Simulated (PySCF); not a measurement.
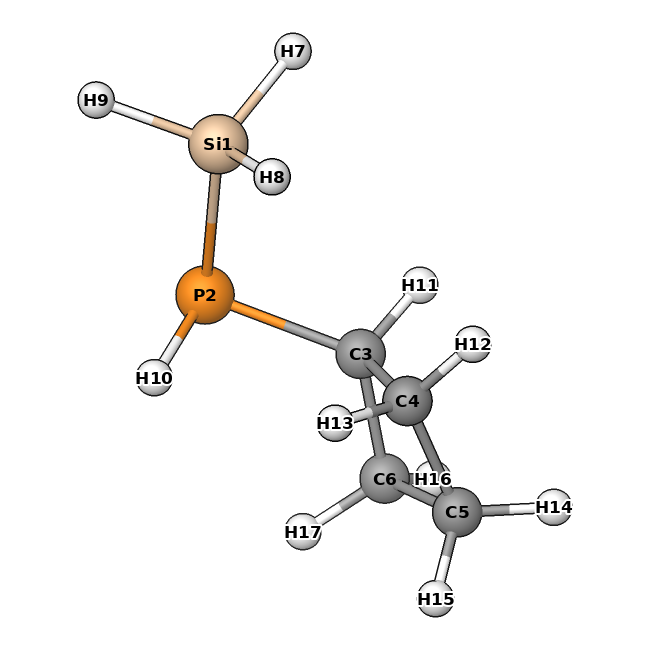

The geometry was computed by an optimisation with GFN2-xTB. No frequency run is at hand to confirm it as a minimum. Properties computed with B3LYP/pcJ-1 indirect spin-spin coupling, non-relativistic, gas phase (PySCF 2.14.0). Isotopes: 13C, 1H, 31P, 29Si.

Give the spin–spin coupling constants of these pairs, with the number of bonds between them: Si1/H7, P2/C6, Si1/H11, P2/H17.

| pair | bonds apart | J (Hz) |
| --- | --- | --- |
| Si1, H7 | 1 | −210.6 |
| P2, C6 | 2 | 17.2 |
| Si1, H11 | 3 | −1.7 |
| P2, H17 | 3 | 18.1 |

The geometry is semi-empirical. Around P, Si such bond lengths and angles can be off by a tenth of an ångström or more and by several degrees, and values that hang on the shape move with them.

Time and hardware: the B3LYP/pcJ-1 indirect spin-spin coupling run behind this (17 atoms in its input) took 83 s of wall time on one thread of Arm Neoverse V1, with a peak memory of 1.2 GiB. The host was shared, so the time is rough.
